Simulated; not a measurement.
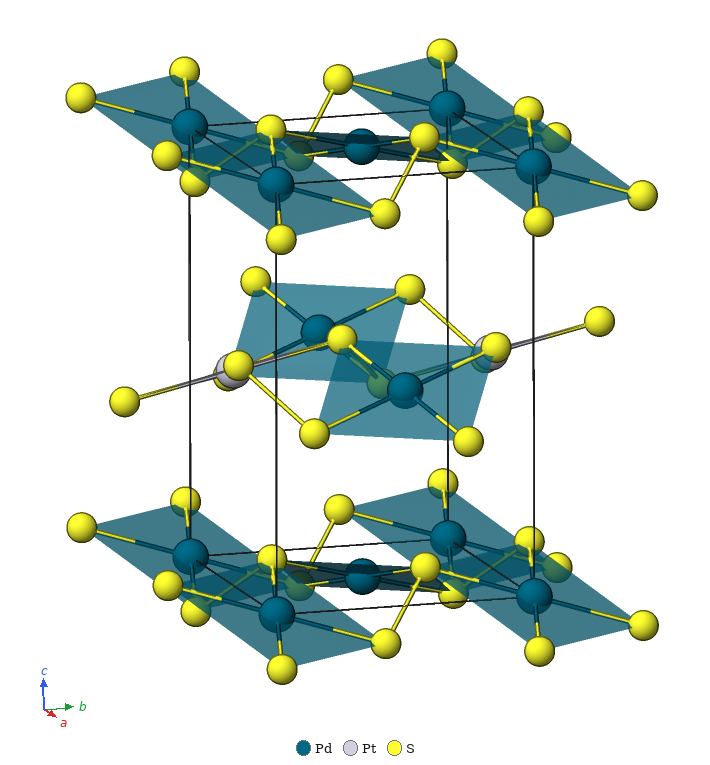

Drawn in the polyhedral manner and seen slightly off an axis. The parallelepiped is the conventional unit cell. Some atoms of the next cells are drawn as well.

Pd$_{3}$PtS$_{8}$, space group P-1 (No. 2), a = 5.486 Å, b = 5.577 Å, c = 9.040 Å, α = 90.42°, β = 90.38°, γ = 90.03°. The initial geometry was a structure type filled with these elements by a generator (whether the compound takes this form wasn't checked). Earlier steps of the study, as a rule a relaxation of our own, may have changed the cell and positions, so they can lie some per cent off the listed ones. It was the input of a calculation with the program.

This one geometry was computed with an electronic-structure code (DFT, plane waves, PAW) at three levels of theory: r2SCAN, PBE and LDA.

Which level gives the highest pressure at this volume, and what does that say about its equilibrium volume?

Highest: PBE (0.0 GPa), which points to the largest equilibrium volume. Lowest, with the smallest volume: LDA (-5.5 GPa). Levels within 0.5 GPa of each other can't be told apart.

How does the band gap change with the level of theory?

LDA: a gap of 0.77 eV, indirect; PBE: a gap of 0.84 eV, indirect; r2SCAN: a gap of 1.00 eV, indirect.

Collect the results in a table.

| level | cutoff (eV) | k-mesh of the run's cell | gap (eV) | pressure (GPa) |
| --- | --- | --- | --- | --- |
| r2SCAN | 500 | 6×6×4 | 1.00 | -1.8 |
| PBE | 420 | 6×6×4 | 0.84 | 0.0 |
| LDA | 420 | 6×6×4 | 0.77 | -5.5 |

Gaps are taken on the k-mesh, the band path or extra points of each run.

Wall times with 12 atoms in the input: PBE single point, 3.6 min; LDA single point, 3.6 min; r2SCAN single point, 6.5 min. They ran on 4 threads of Intel Xeon at 2.5 GHz (Skylake/Cascade Lake). Launch command: `dft run input.yaml --threads 4 --pin off --max-ram 8192MiB --backend cpu --events-out ev --progress --plain --runs-dir out`. This isn't a like-for-like benchmark. The hosts were shared, so the times are rough. The program was a development build.
